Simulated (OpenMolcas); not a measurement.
# A workflow on SiO2 (silicon dioxide molecule)

We compute a single-point energy (UHF/STO-3G), then a single-point energy (CASSCF(2,2)/STO-3G), then the energy (CASPT2(2,2)/STO-3G), then a single-point energy (SC-NEVPT2(2,2)/STO-3G), then the energy (MRCI(2,2)/STO-3G) of SiO2 (silicon dioxide molecule). 

Program for the calculation: OpenMolcas 26.06.

3 further runs of the same task are left out: 1 for a known fault of the program, 2 that didn't finish.

## (1) The structure to begin with

SiO2 has 3 atoms, charge 0, and is taken as a singlet. SMILES: `O=[Si]=O`. The Si2–O3 distance was set to 3.765 Å, away from the relaxed value. At this shape a bond of the SMILES string is far longer than usual.

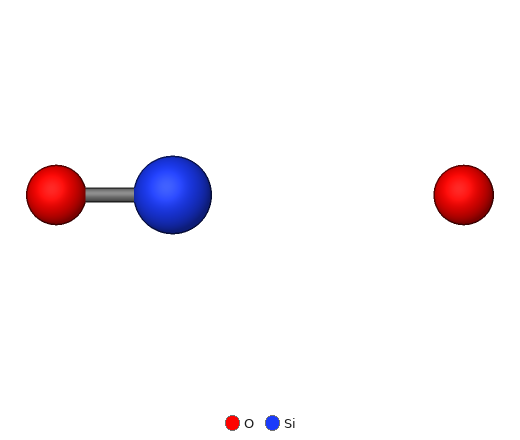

Viewed from a chosen angle; oxygen red, silicon blue.

## (2) The energy at UHF/STO-3G (run 1)

Input file step1.inp:

```
>>> EXPORT MOLCAS_PRINT=2

&gateway
 baslib = $CurrDir
 coord
 3
 bohr
 O      3.29630408     5.80911070     2.45081227
 Si     1.97776658     3.48550346     1.47049794
 O     -1.31851861    -2.32362614    -0.98031432
 basis = STO-3G
 group = NoSym

&seward

&scf
 uhf
 scramble = 0.25
 prorbitals = 1 1
```

The basis set STO-3G is read from a file made from the Basis Set Exchange's data (not shown).

On the command line:

```sh
$ export MOLCAS_MEM=1860
$ pymolcas step1.inp > step1.log
```

What it wrote:

```text
--- Start Module: gateway ---
[...]
--- Stop Module: gateway /rc=_RC_ALL_IS_WELL_ ---
--- Start Module: seward ---
[...]
      Basis functions           19
--- Stop Module: seward /rc=_RC_ALL_IS_WELL_ ---
--- Start Module: scf ---
[...]
       Convergence after  92 Iterations
[...]
::    Total SCF energy                               -433.1554804654
[...]
      Total spin, S                                     0.6180340108
[...]
      Total electronic charge=   30.000000
      Total            charge=   -0.000000
[...]
      Dipole Moment (debye):
      Origin of the operator (angstrom)=    0.7674    1.3525    0.5706
                   X= -8.7221E-01               Y= -1.5371E+00               Z= -6.4847E-01           Total=  1.8825E+00
      Quadrupole Moment (debye*angstrom):
[...]
--- Stop Module: scf /rc=_RC_ALL_IS_WELL_ ---
[...]
```

It took 3.6 s on 1 thread of Arm Neoverse V1, shared host; peak memory 0.37 GiB.

## (3) A single-point energy at CASSCF(2,2)/STO-3G (run 2)

Input file step2.input:

```
* O2Si CASSCF
>>> EXPORT MOLCAS_PRINT=2

&GATEWAY
  BASLIB = $CurrDir
  COORD
  3
  bohr
  O      3.29630408     5.80911070     2.45081227
  Si     1.97776658     3.48550346     1.47049794
  O     -1.31851861    -2.32362614    -0.98031432
  BASIS = STO-3G
  GROUP = NoSym

&SEWARD

&RASSCF
  FILEORB = $CurrDir/step1.UnaOrb
  SPIN = 1
  NACTEL = 2 0 0
  INACTIVE = 14
  RAS2 = 2
  ORBLISTING = Nothing
```

The basis set STO-3G is read from a file made from the Basis Set Exchange's data (not shown).

On the command line:

```sh
$ export MOLCAS_MEM=1860
$ pymolcas step2.input > step2.log
```

What it wrote:

```text
--- Start Module: gateway ---
[...]
--- Stop Module: gateway /rc=_RC_ALL_IS_WELL_ ---
--- Start Module: seward ---
[...]
      Basis functions           19
--- Stop Module: seward /rc=_RC_ALL_IS_WELL_ ---
--- Start Module: rasscf ---
[...]
      Number of active orbitals                  2
[...]
      Spin quantum number                      0.0
[...]
      Active orbitals                            2
[...]
      Number of CSFs                             3
[...]
      Number of root(s) required                 1
[...]
      Convergence after  4 iterations
[...]
      printout of CI-coefficients larger than  0.05 for root  1
      energy=    -433.108048
      conf/sym  11     Coeff  Weight
             1  20  -0.70953 0.50343
             3  02   0.70468 0.49657
      Natural orbitals and occupation numbers for root  1
      sym 1:   1.006858   0.993142
      ************************************************************************************************************************
      *                                                    Final results                                                     *
[...]
::    RASSCF root number  1 Total energy:   -433.10804773
[...]
      Total electronic charge=   30.000000
      Total            charge=   -0.000000
[...]
      Dipole Moment (debye):
      Origin of the operator (angstrom)=    0.7674    1.3525    0.5706
                   X= -8.7195E-01               Y= -1.5366E+00               Z= -6.4828E-01           Total=  1.8820E+00
      Quadrupole Moment (debye*angstrom):
[...]
--- Stop Module: rasscf /rc=_RC_ALL_IS_WELL_ ---
[...]
```

It took 1.6 s on 1 thread of Arm Neoverse V1, shared host; peak memory 0.37 GiB.

## (4) A single-point energy at CASPT2(2,2)/STO-3G (run 3)

Input file step3.input:

```
&GATEWAY
BASLIB=$CurrDir
COORD
3
bohr
O      3.29630408     5.80911070     2.45081227
Si     1.97776658     3.48550346     1.47049794
O     -1.31851861    -2.32362614    -0.98031432
BASIS=STO-3G
GROUP=NoSym
&SEWARD
&RASSCF
FILEORB=$CurrDir/step2.RasOrb
SPIN=1
NACTEL=2 0 0
INACTIVE=14
RAS2=2
ORBLISTING=Nothing
&CASPT2
IMAGINARY=0.1
FROZEN=7
```

The basis set STO-3G is read from a file made from the Basis Set Exchange's data (not shown).

On the command line:

```sh
$ export MOLCAS_MEM=1860
$ pymolcas step3.input > step3.log
```

What it wrote:

```text
--- Start Module: gateway ---
[...]
--- Stop Module: gateway /rc=_RC_ALL_IS_WELL_ ---
[...]
      Basis functions           19
[...]
--- Start Module: rasscf ---
[...]
      Number of active orbitals                  2
[...]
      Spin quantum number                      0.0
[...]
      Active orbitals                            2
[...]
      Number of CSFs                             3
[...]
      Number of root(s) required                 1
[...]
      Convergence after  4 iterations
[...]
      printout of CI-coefficients larger than  0.05 for root  1
      energy=    -433.108048
      conf/sym  11     Coeff  Weight
             1  20  -0.70953 0.50343
             3  02   0.70468 0.49657
      Natural orbitals and occupation numbers for root  1
      sym 1:   1.006858   0.993142
      ************************************************************************************************************************
      *                                                    Final results                                                     *
[...]
::    RASSCF root number  1 Total energy:   -433.10804773
[...]
      Total electronic charge=   30.000000
      Total            charge=   -0.000000
[...]
      Dipole Moment (debye):
      Origin of the operator (angstrom)=    0.7674    1.3525    0.5706
                   X= -8.7196E-01               Y= -1.5366E+00               Z= -6.4829E-01           Total=  1.8820E+00
      Quadrupole Moment (debye*angstrom):
[...]
--- Stop Module: rasscf /rc=_RC_ALL_IS_WELL_ ---
--- Start Module: caspt2 ---
[...]
 ###    WARNING: User changed nr of frozen orbitals.                         ###
 ###############################################################################
[...]
      E2 (Variational):          -0.1423922759
      Total energy:            -433.2504400030
[...]
      Reference weight:           0.90912
[...]
::    CASPT2 Root  1     Total energy:   -433.25044000
[...]
--- Stop Module: caspt2 /rc=_RC_ALL_IS_WELL_ ---
[...]
```

It took 1.7 s on 1 thread of Arm Neoverse V1, shared host; peak memory 0.37 GiB.

## (5) The energy at SC-NEVPT2(2,2)/STO-3G (run 4)

Input file step4.inp:

```
* O2Si NEVPT2

&GATEWAY
 BASLIB=$CurrDir
 COORD
 3
 bohr
 O      3.29630408     5.80911070     2.45081227
 Si     1.97776658     3.48550346     1.47049794
 O     -1.31851861    -2.32362614    -0.98031432
 BASIS=STO-3G
 GROUP=NoSym

&SEWARD

&RASSCF
 FILEORB=$CurrDir/step2.RasOrb
 SPIN=1
 NACTEL=2 0 0
 INACTIVE=14
 RAS2=2
 ORBLISTING=Nothing

&CASPT2
 SC-NEVPT2
 FROZEN=7
```

The basis set STO-3G is read from a file made from the Basis Set Exchange's data (not shown).

On the command line:

```sh
$ export MOLCAS_MEM=1860
$ pymolcas step4.inp > step4.log
```

What it wrote:

```text
--- Start Module: gateway ---
[...]
--- Stop Module: gateway /rc=_RC_ALL_IS_WELL_ ---
[...]
      Basis functions           19
[...]
--- Start Module: rasscf ---
[...]
      Number of active orbitals                  2
[...]
      Spin quantum number                      0.0
[...]
      Active orbitals                            2
[...]
      Number of CSFs                             3
[...]
      Number of root(s) required                 1
[...]
      Convergence after  4 iterations
[...]
      printout of CI-coefficients larger than  0.05 for root  1
      energy=    -433.108048
      conf/sym  11     Coeff  Weight
             1  20  -0.70953 0.50343
             3  02   0.70468 0.49657
      Natural orbitals and occupation numbers for root  1
      sym 1:   1.006858   0.993142
      ************************************************************************************************************************
      *                                                    Final results                                                     *
[...]
::    RASSCF root number  1 Total energy:   -433.10804773
[...]
      Total electronic charge=   30.000000
      Total            charge=   -0.000000
[...]
      Dipole Moment (debye):
      Origin of the operator (angstrom)=    0.7674    1.3525    0.5706
                   X= -8.7196E-01               Y= -1.5366E+00               Z= -6.4829E-01           Total=  1.8820E+00
      Quadrupole Moment (debye*angstrom):
[...]
--- Stop Module: rasscf /rc=_RC_ALL_IS_WELL_ ---
--- Start Module: caspt2 ---
[...]
 ###    WARNING: User changed nr of frozen orbitals.                         ###
 ###############################################################################
[...]
      E2 (Variational):          -0.1423850059
[...]
      E2 (Variational):          -0.1423850076
      Total energy:            -433.2504327347
[...]
      Reference weight:           0.90819
[...]
::    SC-NEVPT2 Root  1     Total energy:   -433.25043273
[...]
--- Stop Module: caspt2 /rc=_RC_ALL_IS_WELL_ ---
[...]
```

Wall time 1.6 s (1 thread of Arm Neoverse V1, shared host); peak memory 0.37 GiB.

## (6) The energy at MRCI(2,2)/STO-3G (run 5)

Input file step5.input:

```
* O2Si MRCI

&GATEWAY
 BasLib=$CurrDir
 Coord
 3
 bohr
 O      3.29630408     5.80911070     2.45081227
 Si     1.97776658     3.48550346     1.47049794
 O     -1.31851861    -2.32362614    -0.98031432
 Basis=STO-3G
 Group=NoSym

&SEWARD

&RASSCF
 FileOrb=$CurrDir/step2.RasOrb
 Spin=1
 Nactel=2 0 0
 Inactive=14
 Ras2=2
 OrbListing=Nothing

&MOTRA
 LumOrb
 Frozen=7

&GUGA
 Electrons=16
 Spin=1
 Inactive=7
 Active=2
 CIAll=1

&MRCI
 SDCI
```

The basis set STO-3G is read from a file made from the Basis Set Exchange's data (not shown).

On the command line:

```sh
$ export MOLCAS_MEM=1860
$ pymolcas step5.input > step5.log
```

What it wrote:

```text
--- Start Module: gateway ---
[...]
--- Stop Module: gateway /rc=_RC_ALL_IS_WELL_ ---
[...]
      Basis functions           19
[...]
      Number of active orbitals                  2
[...]
      Spin quantum number                      0.0
[...]
      Active orbitals                            2
[...]
      Number of CSFs                             3
[...]
      Number of root(s) required                 1
[...]
      Convergence after  4 iterations
[...]
      printout of CI-coefficients larger than  0.05 for root  1
      energy=    -433.108048
      conf/sym  11     Coeff  Weight
             1  20  -0.70953 0.50343
             3  02   0.70468 0.49657
      Natural orbitals and occupation numbers for root  1
      sym 1:   1.006858   0.993142
      ************************************************************************************************************************
      *                                                    Final results                                                     *
[...]
::    RASSCF root number  1 Total energy:   -433.10804773
[...]
      Dipole Moment (debye):
      Origin of the operator (angstrom)=    0.7674    1.3525    0.5706
                   X= -8.7196E-01               Y= -1.5366E+00               Z= -6.4829E-01           Total=  1.8820E+00
      Quadrupole Moment (debye*angstrom):
[...]
      *** WARNING: Default frozen orbitals is overwritten by user input.
      *** Default values:   4
[...]
--- Start Module: guga ---
[...]
--- Stop Module: guga /rc=_RC_ALL_IS_WELL_ ---
--- Start Module: mrci ---
[...]
       (But an ACPF correction will be computed)
       USE THE DEFAULT ACPF G-VALUE GFAC=  0.12500000000000000
[...]
                      CI ENERGY:  -433.23589907
[...]
                ACPF CORRECTION:    -0.01150711
[...]
      Total electronic charge=   30.000000
      Total            charge=    0.000000
[...]
     ACPF CORRECTION:     -0.01150711
[...]
  CI State   1     Total energy:   -433.23589907     QDav:     -0.01332227     QACPF:     -0.01150711
[...]
--- Stop Module: mrci /rc=_RC_ALL_IS_WELL_ ---
[...]
```

It took 1.8 s on 1 thread of Arm Neoverse V1, shared host; peak memory 0.37 GiB.

## (7) Outcome

| quantity | value |
| --- | --- |
| run 1, UHF/STO-3G: total energy | -433.15548 Eh |
| run 1, UHF/STO-3G: dipole moment | 1.88 D |
| run 1, UHF/STO-3G: HOMO energy | -7.70 eV |
| run 1, UHF/STO-3G: LUMO energy | 7.97 eV |
| run 1, UHF/STO-3G: HOMO–LUMO gap | 15.68 eV |
| run 1, UHF/STO-3G: ⟨S²⟩ | 1.000 |
| run 2, CASSCF(2,2)/STO-3G: total energy | -433.10805 Eh |
| run 2, CASSCF(2,2)/STO-3G: dipole moment (CASSCF density) | 1.88 D |
| run 3, CASPT2(2,2)/STO-3G: total energy | -433.25044 Eh |
| run 3, CASPT2(2,2)/STO-3G: dipole moment (CASSCF density) | 1.88 D |
| run 4, SC-NEVPT2(2,2)/STO-3G: total energy | -433.25043 Eh |
| run 4, SC-NEVPT2(2,2)/STO-3G: dipole moment (CASSCF density) | 1.88 D |
| run 5, MRCI(2,2)/STO-3G: total energy | -433.23590 Eh |
| run 5, MRCI(2,2)/STO-3G: dipole moment (CASSCF density) | 1.88 D |

In words: ⟨S²⟩ (run 1, UHF/STO-3G) is 1.00 where a pure singlet has 0.00: the reference is spin-contaminated. The run (run 1, UHF/STO-3G) may have ended on a state above the lowest. Mulliken charges (run 3, CASPT2(2,2)/STO-3G) of the CASSCF density run from -0.50 on O1 to +0.50 on Si2. Mulliken charges (run 4, SC-NEVPT2(2,2)/STO-3G) of the CASSCF density run from -0.50 on O1 to +0.50 on Si2; they depend strongly on the basis. Mulliken charges (run 5, MRCI(2,2)/STO-3G) of the CASSCF density run from -0.50 on O1 to +0.50 on Si2.
